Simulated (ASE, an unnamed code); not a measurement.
**What do other settings change for graphene/h-GaN/graphene sandwich (62 atoms)?**

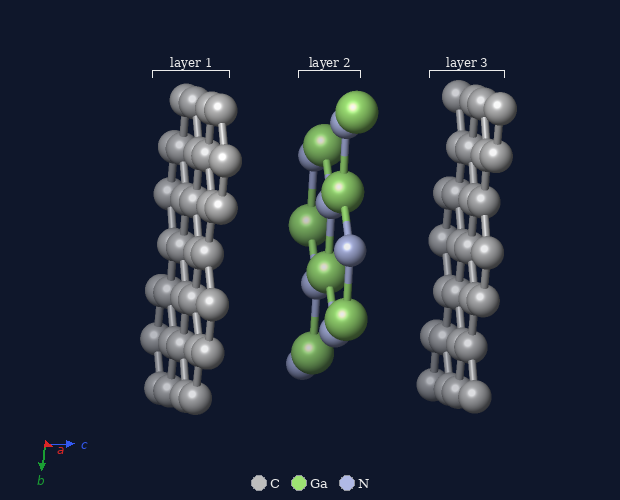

The cell (carbon light grey, gallium green, nitrogen light blue). Some periodic images of atoms are drawn too.

The cell holds 62 atoms: 48 C, 7 Ga and 7 N. Cell: a = 8.507 Å, b = 8.507 Å, c = 22.960 Å, α = 90.0°, β = 90.0°, γ = 120.0°. It derives from C and GaN. 12 cells of graphene (a = 2.46 Å, strained -0.17 %) and 7 cells of h-GaN (a = 3.21 Å, +0.17 %) on one hexagonal cell, twist 49.11 deg; facing planes 3.5, 3.46 Å apart; 16 Å of vacuum; displaced by a Gaussian of 0.01 Å. Regions: layer 1, 24 atoms (24 C); layer 2, 14 atoms (7 Ga and 7 N); layer 3, 24 atoms (24 C). Vacuum lies along c.

Geometry: as built.

Reference run: Kohn-Sham DFT, PBE+D4, PAW (set soft_2), plane waves (unnamed code), cutoff 420 eV, k-mesh 2×2×1, fermi-dirac smearing of 0.025 eV.

| Property | Result |
| --- | --- |
| r.m.s. force component | 0.4784 eV/Å |
| SCF cycles | 15 |
| time | 2.9 min on 4 threads of Arm Neoverse N1, shared host |

Q: Estimate how much each variant changes the results, and its time and memory.
- Γ point alone
- functional PBEsol+D4
- rPW86 exchange with PBE correlation+rVV10
- k-mesh 3×3×1
- functional RPBE+D4
- accuracy high
- isolated slab (cell lengthened by the program)
- functional r2SCAN+D4 (500 eV)

Differences are against the plane-wave reference (Kohn-Sham DFT, PBE+D4, PAW (set soft_2), plane waves), whose r.m.s. force component is 0.478 eV/Å. Energies are set beside the reference only for runs with its functional, potentials and electron count. Times are for 4 threads of Arm Neoverse N1, shared host. The reference's time includes grids, which some other runs skip.

| run | Δ force, r.m.s. (meV/Å) | share of r.m.s. force (%) | Δ energy (meV/atom) | cycles | time | host memory (GiB) |
| --- | --- | --- | --- | --- | --- | --- |
| reference | - | - | - | 15 | 2.9 min | 5.8 |
| Γ point alone | 351 | 73.5 | 156 | 25 | 70 s | 1.4 |
| functional PBEsol+D4 | 5.7 | 1.19 | - | 16 | 2.8 min | 5.9 |
| rPW86 exchange with PBE correlation+rVV10 | 10.8 | 2.26 | - | 15 | 2.9 min | 6.2 |
| k-mesh 3×3×1 | 78.6 | 16.4 | -14.5 | 11 | 4.1 min | 5.8 |
| functional RPBE+D4 | 19.2 | 4.01 | - | 16 | 2.7 min | 5.9 |
| accuracy high | 0.001 | 2.0e-4 | 0 | 15 | 2.4 min | 6.1 |
| isolated slab (cell lengthened by the program) | 0.018 | 0.0039 | 0.192 | 15 | 5.7 min | 5.7 |
| functional r2SCAN+D4 (500 eV) | 25.5 | 5.32 | - | 14 | 4.8 min | 6.5 |

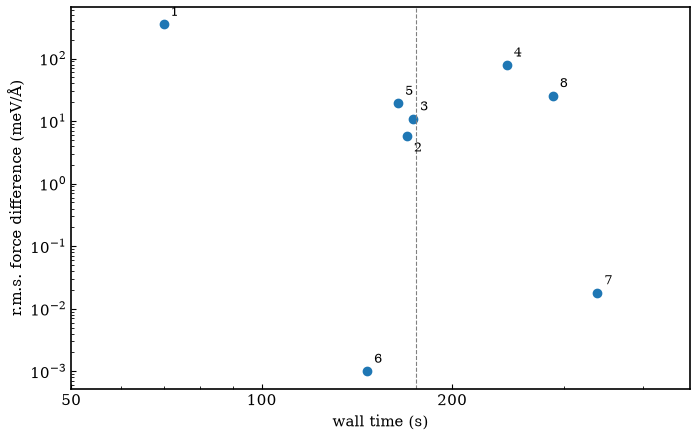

Force difference from the reference against wall time; the dashed line marks the reference's time. Points: 1 Γ point alone; 2 functional PBEsol+D4; 3 rPW86 exchange with PBE correlation+rVV10; 4 k-mesh 3×3×1; 5 functional RPBE+D4; 6 accuracy high; 7 isolated slab (cell lengthened by the program); 8 functional r2SCAN+D4 (500 eV).

Accuracy high had no effect here: forces stay within 0.002 meV/Å and the energy within 0.002 meV/atom. Among the changes of functional, dispersion, potentials or spin set against this reference, functional r2SCAN+D4 (500 eV) moves the forces most, by 25 meV/Å r.m.s. (5.3 %). Among numerical settings that move the forces the force difference runs from 79 meV/Å (k-mesh 3×3×1) to 351 meV/Å (Γ point alone). The tighter setting k-mesh 3×3×1 moves forces by 16 %, so the reference isn't converged in that respect. 

[Hosts, paths, dates, database ids (printed as entryN), source tags and the programs' standing remarks are cut or masked in the printed files.]
